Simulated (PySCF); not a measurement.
```xyz
14
charge 0, multiplicity 1
C    -1.3024    0.8341   -0.9970
C    -0.6764    0.3385    0.0595
C    -1.3759   -0.6181    0.9810
F    -1.3429   -1.8873    0.4370
Ge    1.2102    0.7050    0.4441
N     1.9706   -0.8809    0.8637
H    -0.7947    1.4866   -1.6897
H    -2.3358    0.6086   -1.2171
H    -2.4328   -0.3656    1.1211
H    -0.8661   -0.6879    1.9474
H     1.3820    1.5345    1.6889
H     1.8146    1.4596   -0.7256
H     1.8015   -1.6457    0.2251
H     2.9475   -0.8819    1.1194
```

Geometry: an image of a reaction path computed with GFN2-xTB, not a minimum.

Describe the molecule in this file.

Formula C3H8FGeN. SMILES: `C=[C](CF)[GeH2][NH2]`. Among its groups: alkene, C–F bond. Coordination, clear cases only: 2 C trigonal planar; 1 C tetrahedral; 1 Ge tetrahedral.

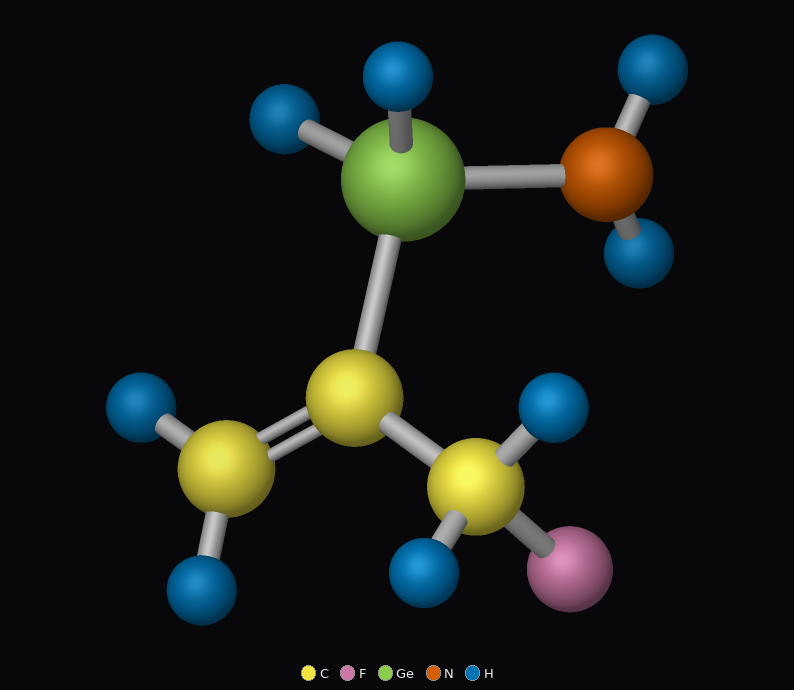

Cost: the PBE0/pcSseg-1 NMR shielding run behind this (14 atoms in its input) took 49 s of wall time on one thread (processor not recorded).
